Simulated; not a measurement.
# C (fcc type): a single-point run

The task is a single-point run on C (fcc type).

Method: DFT, PBE, norm-conserving pseudopotentials, the program's default files, scalar-relativistic.

## (1) The system as given

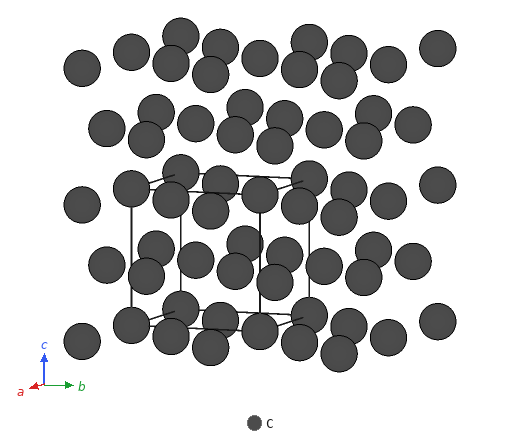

The starting structure, seen slightly off an axis (carbon dark grey). 2×2×2 cells are drawn. Atoms on the faces are drawn again on the opposite ones. The cell drawn here is the conventional one.

Structure file:

```cif
data_structure
_symmetry_space_group_name_H-M 'P 1'
_symmetry_Int_Tables_number 1
_cell_length_a 2.1788
_cell_length_b 2.1788
_cell_length_c 2.1788
_cell_angle_alpha 60.000
_cell_angle_beta 60.000
_cell_angle_gamma 60.000
_cell_volume 7.31
loop_
_atom_site_label
_atom_site_type_symbol
_atom_site_fract_x
_atom_site_fract_y
_atom_site_fract_z
_atom_site_occupancy
C1 C 0.00000 0.00000 0.00000 1
```

## (2) The run

input.yaml

```yaml
crystal:
  lattice:
    - [0.0, 1.5406152605, 1.5406152605]
    - [1.5406152605, 0.0, 1.5406152605]
    - [1.5406152605, 1.5406152605, 0.0]
  atoms:
    - { symbol: C, position: [0.0, 0.0, 0.0] }
kpoints:
  mp_grid: { grid: [22, 22, 22] }
scf:
  occupations: { method: fermi_dirac, width: 0.1 }
  max_iter: 5
hamiltonian:
  xc: pbe
  pseudopotentials: { kind: nc }
output:
  forces: true
  stress: true
  eigenvalues: true
```

On the command line:

```console
$ dft run input.yaml --threads 1 --pin off --max-ram 2048MiB --backend cpu --events-out ev --progress --plain --runs-dir out
```

The log of the run:

```text
Engine: dft
Pseudopotentials: kind: nc
Pseudopotential: C, nc, valence charge 4, recommended cutoff 1115.666836 eV (normal), C.nc.paw
Functional definition: PBE
  parameter kappa = 0.804
  parameter beta = 0.06672455060314922
  exchange = pbe_x(kappa = kappa, mu = beta*pi^2/3)
  correlation = pbe_c(beta = beta)
Crystal: 1 atoms, lattice volume = 7.313 Å³
Basis set: ecut = 1115.666836 eV, 609 PW (Γ), exchange–correlation on 48×48×48 points (8 copies of the dense FFT grid, shifted against one another)
Bands: 6, of which v1, the nominal top of the filled ones, is band 2 counted from 1 (1 counted from 0)
Symmetry: 48 space group operations
Space group: Fm-3m (ITA 225), of the structure as read, at distance tolerance 1.9e-5 Å
k-points: 328 of 10648
Non-local potential: C, projectors of the file, l = 0: 2, l = 1: 2
Initial density: superposition of atomic densities (chi_scale 0.1, normalization cell)
Initial wavefunctions: pseudopotential atomic-orbital guess
Functional: x = pbe(κ = 0.804, μ = 0.2195149727645171), c = pbe(β = 0.06672455060314922)
SCF iter   1: F=—  HF=-159.473887 eV  |F-HF|=—  |Δ(HF+E_count)|=         —  Δρ=1.55e-2  dr2=8.87e-3  ethr=3.10e-3  ⟨swp⟩=5.0  Hψ=17876  notcnv=0
preconditioner: auto → none  [metal: Δε(μ)=0.012 eV  Ē_g=20.398 eV  σ=0.100 eV  W_gap=0.03  n_scr=0 (ndim 8)  ℏωp=27.5 eV  f_vac=0.000  D(μ)=0.45/eV (n_scr^D=0)]
SCF iter   2: F=—  HF=-159.472771 eV  |F-HF|=—  |Δ(HF+E_count)|=   1.12e-3  Δρ=6.98e-3  dr2=1.77e-3  ethr=2.22e-4  ⟨swp⟩=1.0  Hψ=4601  notcnv=0
SCF iter   3: F=—  HF=-159.472832 eV  |F-HF|=—  |Δ(HF+E_count)|=   6.13e-5  Δρ=5.53e-4  dr2=1.47e-5  ethr=4.42e-5  ⟨swp⟩=3.2  Hψ=13612  notcnv=0
SCF iter   4: F=—  HF=-159.472836 eV  |F-HF|=—  |Δ(HF+E_count)|=   3.97e-6  Δρ=1.06e-4  dr2=5.38e-7  ethr=3.67e-7  ⟨swp⟩=2.1  Hψ=10821  notcnv=0
SCF iter   5: F=-159.472836 eV  HF=-159.472836 eV  |F-HF|=5.06e-10  |Δ(HF+E_count)|=   2.01e-7  Δρ=8.94e-6  dr2=3.12e-9  ethr=2.50e-9  ⟨swp⟩=5.7  Hψ=10383  notcnv=0
SCF 1 converged in 5 iterations: F = -159.472836 eV  dr2 = 3.12e-9
SCF converged after 5 iterations
Free energy (F): -159.472836 eV
Harris-Foulkes:  -159.472836 eV  (|F-HF|=5.06e-10)
Internal energy: -159.458457 eV  (E = F + TS)
E sigma→0 (E₀):  -159.465647 eV
Entropy (-TS):   -0.014378 eV (-14.378 meV/atom)
Fermi energy:    10.399368 eV
--- Per-component energies (eV) ---
  E_band       = 13.069873
  E_kinetic    = 92.329538
  E_local      = -42.165640  (includes V_loc(G=0)·N_el)
  E_nonlocal   = 10.101851
  E_hartree    = 5.467014
  E_xc         = -53.778175
  E_vxc        = -58.130119  (∫ρ·V_xc dr)
  E_ewald      = -171.413045
  E_smearing   = -0.014378  (= −TS)
  E_closure    = 0.000000  (closes the sum)
  Σ components = -159.472836   (vs F -159.472836, Δ=0.00e0)
--- Forces (eV/Å), atoms counted from 1 ---
  atom   1  C     -0.00000000    -0.00000000    -0.00000000
  max |Σ_I F_I| component: 7.96e-33 eV/Å
--- Stress (GPa, compression-positive) ---
        0.050781      -0.000000      -0.000000
       -0.000000       0.050781      -0.000000
       -0.000000       0.000000       0.050781
  P = ⅓ Tr σ = 0.0508 GPa (0.508 kbar)
--- Band table (eV; the first three rows and the last of 328) ---
  k-point 0: bands = ["-8.3340", "18.3600", "18.3600", "18.3600", "40.3662", "40.3662"]
  k-point 1: bands = ["-8.2517", "18.1099", "18.3167", "18.3167", "39.4804", "40.4916"]
  k-point 2: bands = ["-8.0050", "17.3741", "18.1928", "18.1928", "38.0320", "40.8227"]
  k-point 327: bands = ["5.9534", "6.3728", "7.4988", "9.9485", "29.8929", "36.4866"]
```

Wall time 2.8 s (1 thread of Intel Xeon Platinum 8488C (Sapphire Rapids), shared host); peak memory 0.3 GiB.

## (3) Checking the result

The run converged and reported no error. That alone doesn't make the input a sound one.

Look at the input: scf.max_iter is 5. The risk: too low a cap on iterations. It still converged here, which does not make the setting sound.

Run again and compare: delete scf.max_iter (the default then holds).

## (4) A check with that setting changed

Edit input.yaml of step 2 so:

```diff
@@ -11,3 +11,2 @@
   occupations: { method: fermi_dirac, width: 0.1 }
-  max_iter: 5
 hamiltonian:
```

On the command line:

```console
$ dft run input.yaml --threads 1 --pin off --max-ram 2048MiB --backend cpu --events-out ev --progress --plain --runs-dir out
```

Excerpt of the output:

```text
[...]
Basis set: ecut = 1115.666836 eV, 609 PW (Γ), exchange–correlation on 48×48×48 points (8 copies of the dense FFT grid, shifted against one another)
[...]
k-points: 328 of 10648
[...]
SCF iter   1: F=—  HF=-159.473887 eV  |F-HF|=—  |Δ(HF+E_count)|=         —  Δρ=1.55e-2  dr2=8.87e-3  ethr=3.10e-3  ⟨swp⟩=5.0  Hψ=17876  notcnv=0
preconditioner: auto → none  [metal: Δε(μ)=0.012 eV  Ē_g=20.398 eV  σ=0.100 eV  W_gap=0.03  n_scr=0 (ndim 8)  ℏωp=27.5 eV  f_vac=0.000  D(μ)=0.45/eV (n_scr^D=0)]
SCF iter   2: F=—  HF=-159.472771 eV  |F-HF|=—  |Δ(HF+E_count)|=   1.12e-3  Δρ=6.98e-3  dr2=1.77e-3  ethr=2.22e-4  ⟨swp⟩=1.0  Hψ=4601  notcnv=0
[...]
SCF iter   4: F=—  HF=-159.472836 eV  |F-HF|=—  |Δ(HF+E_count)|=   4.01e-6  Δρ=1.07e-4  dr2=5.50e-7  ethr=3.68e-7  ⟨swp⟩=2.1  Hψ=2573  notcnv=0
SCF iter   5: F=-159.472836 eV  HF=-159.472836 eV  |F-HF|=6.16e-10  |Δ(HF+E_count)|=   2.02e-7  Δρ=8.87e-6  dr2=3.17e-9  ethr=2.50e-9  ⟨swp⟩=6.9  Hψ=11620  notcnv=0
[...]
SCF converged after 5 iterations
Free energy (F): -159.472836 eV
[...]
E sigma→0 (E₀):  -159.465647 eV
[...]
Fermi energy:    10.399369 eV
[...]
  P = ⅓ Tr σ = 0.0508 GPa (0.508 kbar)
[...]
```

Run time: 2 s. Hardware: 1 thread of Intel Xeon Platinum 8488C (Sapphire Rapids), shared host; peak memory 0.31 GiB.

| run | ending | energy change | pressure (GPa) | gap (eV) | force (eV/Å) | cycles | time |
| --- | --- | --- | --- | --- | --- | --- | --- |
| first try | converged | 0.0 meV/atom | 0.1 | 0.00 | 0.00 | 5 | 2.8 s |
| second try | converged | 0 | 0.1 | 0.00 | 0.00 | 5 | 2 s |

## (5) What came out

| quantity | value |
| --- | --- |
| first try | converged, 5 SCF cycles |
| setting under test | max_iter 5 |
| second try | converged, 5 SCF cycles |
| energy (zero set by the potentials) | -159.4728 eV |
| pressure | 0.05 GPa |
| gap on the mesh | none (metal on this mesh) |
| largest force | 0.000 eV/Å |

What this shows: Both runs end at the same energy: the doubtful setting did not spoil the result here.
